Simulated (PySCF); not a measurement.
# C3H9AlOS: NMR shielding calculation

The run: NMR shielding calculation of C3H9AlOS, SMILES CC[O][AlH][S]C. Method and program: common gauge origin PW91/pcSseg-1 NMR shielding, non-relativistic, gas phase (PySCF 2.14.0).

Some settings of this run were made unusual or wrong on purpose. The geometry comes from this level: GFN2-xTB. Figures and captions count atoms from 1; the log counts them from 0 in places.

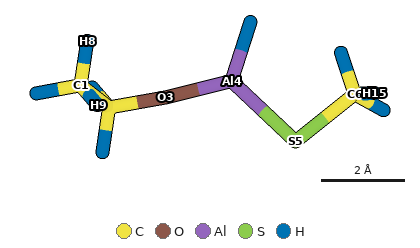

**Figure 1.** The structure (stick view, seen at a tilt; atoms are numbered from 1 in the order of the input). Sticks mark near contacts.

Input
```
{"job": {"kind": "nmr", "xc": "PW91", "basis": "pcSseg-1", "pop": false, "gauge": [2, 0, 0], "scf": {"max_cycle": 80}}, "charge": 0, "multiplicity": 1}
C     -2.781502    -0.320720     1.023488
C     -2.212727     0.620227    -0.028902
O     -0.820031     0.496208    -0.113595
Al     0.806977     0.311142    -0.080295
S      1.905755    -0.833701    -1.605919
C      3.584629    -0.569301    -0.921082
H     -3.861559    -0.211681     1.076914
H     -2.349763    -0.092329     1.995376
H     -2.538208    -1.349511     0.767419
H     -2.643715     0.390120    -1.009460
H     -2.454982     1.658516     0.226085
H      1.626870     0.959244     1.031188
H      4.184947    -0.070302    -1.675314
H      3.535165     0.042389    -0.017173
H      4.013728    -1.539277    -0.690642
```

The first line tells a small driver script what to run in PySCF; the rest is the geometry in Å.

Machine: 1 CPU thread, shared host.

Run as:
```bash
OMP_NUM_THREADS=1 python <driver script> task.json out
```

What the program printed
```
final grid: 116816 points
cycle   1  E = -835.3118716310  dE =  3.747e-01  |g| = 9.651e-01  |ddm| = 3.418e+00
cycle   2  E = -833.9828705367  dE =  1.329e+00  |g| = 2.548e+00  |ddm| = 3.145e+00
cycle   3  E = -835.4576555310  dE = -1.475e+00  |g| = 4.090e-01  |ddm| = 2.795e+00
cycle   4  E = -835.4946980220  dE = -3.704e-02  |g| = 1.824e-01  |ddm| = 5.885e-01
cycle   5  E = -835.5032454285  dE = -8.547e-03  |g| = 4.325e-02  |ddm| = 2.322e-01
cycle   6  E = -835.5037717828  dE = -5.264e-04  |g| = 1.646e-02  |ddm| = 6.922e-02
cycle   7  E = -835.5038459111  dE = -7.413e-05  |g| = 4.406e-03  |ddm| = 1.869e-02
cycle   8  E = -835.5038502758  dE = -4.365e-06  |g| = 1.150e-03  |ddm| = 4.261e-03
cycle   9  E = -835.5038506080  dE = -3.322e-07  |g| = 4.171e-04  |ddm| = 1.400e-03
cycle  10  E = -835.5038506373  dE = -2.934e-08  |g| = 2.303e-04  |ddm| = 5.784e-04
cycle  11  E = -835.5038506506  dE = -1.333e-08  |g| = 5.894e-05  |ddm| = 3.180e-04
cycle  12  E = -835.5038506518  dE = -1.201e-09  |g| = 9.940e-06  |ddm| = 9.147e-05
cycle  13  E = -835.5038506518  dE = -1.160e-11  |g| = 7.457e-06  |ddm| = 1.355e-05
converged SCF energy = -835.5038506518

GIAO shielding tensors (ppm)
atom      isotropic    diamagn.    paramagn.     s11        s22        s33       span
  0 C      142.776     255.864    -113.087    110.416    129.313    188.601     78.186
  1 C       97.513     272.932    -175.418     53.161     60.928    178.451    125.289
  2 O      220.516     561.607    -341.091    151.044    237.996    272.507    121.464
  3 Al     463.194     997.959    -534.765    416.088    459.162    514.332     98.244
  4 S      647.237    1140.277    -493.040    626.103    646.420    669.187     43.084
  5 C      208.878     376.689    -167.811    185.395    217.857    223.381     37.986
  6 H      -22.497    -278.397     255.900    -55.605    -54.440     42.553     98.158
  7 H       34.169      74.729     -40.560     -0.757     31.347     71.916     72.673
  8 H       33.067      70.835     -37.769     -5.565     27.141     77.624     83.189
  9 H        3.917     -75.495      79.412    -37.583    -14.301     63.634    101.217
 10 H        5.181     -71.111      76.291    -30.059    -14.339     59.939     89.998
 11 H       72.793     153.949     -81.156     36.849     86.699     94.832     57.982
 12 H       32.350       0.377      31.973      8.679     22.054     66.318     57.638
 13 H       76.572     175.227     -98.654     62.649     73.399     93.668     31.019
 14 H       37.722      22.474      15.248     15.615     29.520     68.032     52.417
```

What the run reported

- outcome: converged
- total energy: −835.503851 hartree
- HOMO: −5.75 eV
- LUMO: −1.19 eV
- dipole moment: 1.37 D
- isotropic shielding, C: 97.5 to 208.9 ppm
- isotropic shielding, O: 220.5 ppm
- isotropic shielding, Al: 463.2 ppm
- isotropic shielding, S: 647.2 ppm
- isotropic shielding, H: −22.5 to 76.6 ppm
- wall time: 45 s
- peak memory: 0.59 GiB

Diagnosis

Some settings of this run were drawn to be unusual or wrong; see gauge = [2, 0, 0]. It converged; results that depend on the unusual settings are not reference values.

Hardware used: one thread of Intel Xeon at 2.5 GHz. The machine was shared with other jobs.
